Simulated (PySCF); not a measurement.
## Electronic structure of C₅H₉FO₂Si₂ in real space

Input

```
{"job": {"kind": "nmr", "xc": "PBE0", "basis": "pcSseg-1"}, "charge": 0, "multiplicity": 1}
C      3.207642    -1.236588    -0.614416
C      2.283614    -0.456144     0.273614
O      2.632145     0.304452     1.142214
O      1.004830    -0.670337     0.029121
Si    -0.073573     0.149285     1.029074
Si    -0.523470     2.378428     0.549691
C     -2.006998     1.360906    -0.089371
F     -3.140102     1.803854    -0.690492
C     -1.756755     0.063935     0.147151
C     -2.631844    -1.092956    -0.177479
H      2.888312    -1.139876    -1.649131
H      4.227425    -0.884026    -0.494240
H      3.152638    -2.288867    -0.340743
H      0.011268    -0.557739     2.306438
H     -0.900290     3.314282     1.611744
H      0.157686     3.143487    -0.503881
H     -3.509089    -0.777699    -0.739983
H     -2.075713    -1.825126    -0.761824
H     -2.957528    -1.580020     0.741588
```

Command:

```sh
OMP_NUM_THREADS=1 python probes_run.py task.json out
```

Geometry: GFN2-xTB.

These are results of PySCF, PBE0/pcSseg-1, SCF density, gas phase, non-relativistic, not measurements.

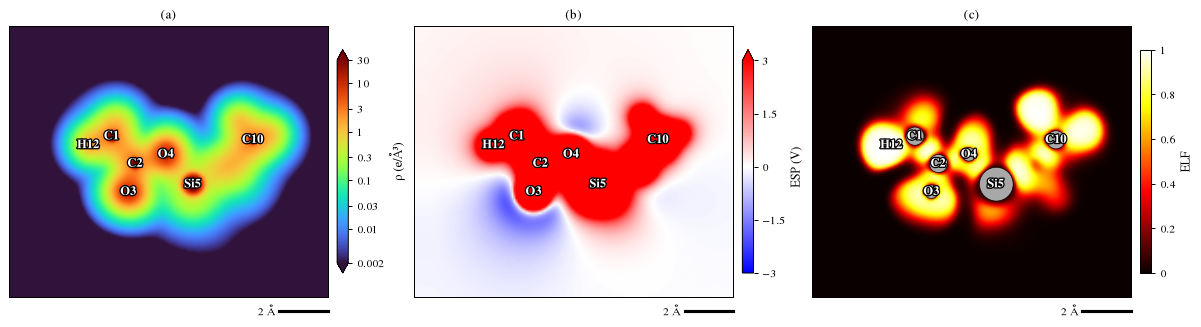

Figure 1. (a) total electron density; (b) molecular electrostatic potential; (c) electron localisation function on the plane of atoms C2, O4 and Si5. Grey discs cover the atomic cores in the ELF map.

Question: Read the bonding off the picture.

Answer: Atoms in the plane: C, O, Si and H.
C–O (1.21 Å): ρ at the midpoint is about 3.3 e/Å³; the ELF peaks at about 0.85 between the atoms: a multiple bond.
Si–O (1.68 Å): the density is about 1 e/Å³ at the midpoint; the ELF peaks at about 0.90 between the atoms; a polar covalent bond.
C–H (1.09 Å): ρ is about 2 e/Å³ halfway; the ELF climbs to about 1 towards the hydrogen, as it does in any bond to H (an ordinary covalent bond to hydrogen).
The ELF also peaks beside O3 and O4, away from the bonds: lone-pair regions.
In this plane, outside the dense part of the molecule, the potential is most negative (−2.0 V) near O3.

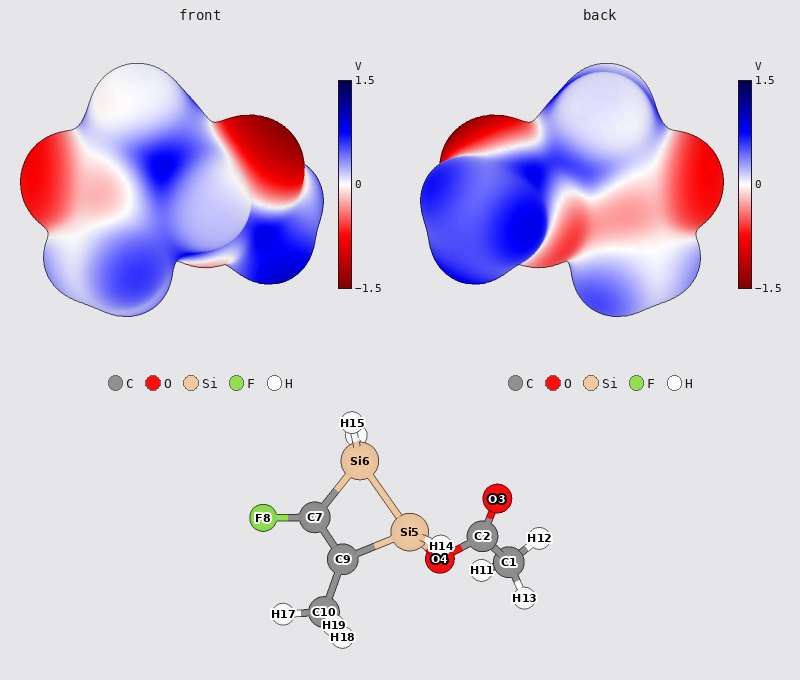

Figure 2. The electrostatic potential painted on the density surface at 0.001 e/bohr³, seen from the front and from behind; red is negative and blue positive. The bare structure is drawn below in the same view.

Question: Where is the surface potential most negative and most positive?

Answer: The most negative region (about −1.4 V) lies over O3, the most positive (about +0.9 V) over C2 and H13. O3 is a likely acceptor of a hydrogen bond.

Question: What dipole moment does the calculation give?

Answer: Its dipole moment is 2.19 D.

Time and hardware: the PBE0/pcSseg-1 NMR shielding run behind this (19 atoms in its input) took 1.9 min of wall time on one thread of Arm Neoverse N1, with a peak memory of 1.1 GiB. The host was shared with other jobs.
